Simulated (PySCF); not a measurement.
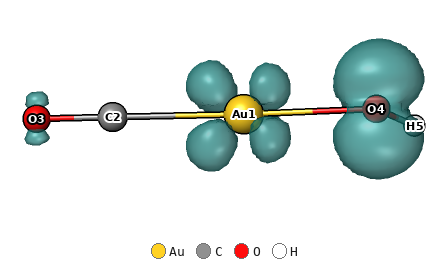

Figure. CHAuO2 (charge +1, doublet). Isosurfaces of the spin density (α minus β) at +0.06 (teal) and −0.06 e/Å³ (pink), seen from one side.

Geometry: BP86-D3(BJ)/def2-SVP; core potentials replace the inner electrons of Au.

Computed with DFT single point, gas phase, functional BP86 (PySCF 2.14.0, density-fitted response routines).

```xyz
5

Au   -0.0418    0.1200   -0.1319
C    -0.0732    0.1969    1.8211
O    -0.0890    0.2343    2.9546
O    -0.0604    0.1292   -2.1205
H     0.3183   -0.6700   -2.5829
```

> Describe the spin distribution.

The unpaired spin (1 electron) lies mostly on O4 (about 0.7) and Au1 (about 0.2), in electrons by Hirshfeld's partition.

Time and hardware: the PySCF run behind this (5 atoms in its input, one SCF iteration) took 43 s of wall time on one thread of Arm Neoverse V2, with a peak memory of 0.38 GiB. The host was shared with other jobs.
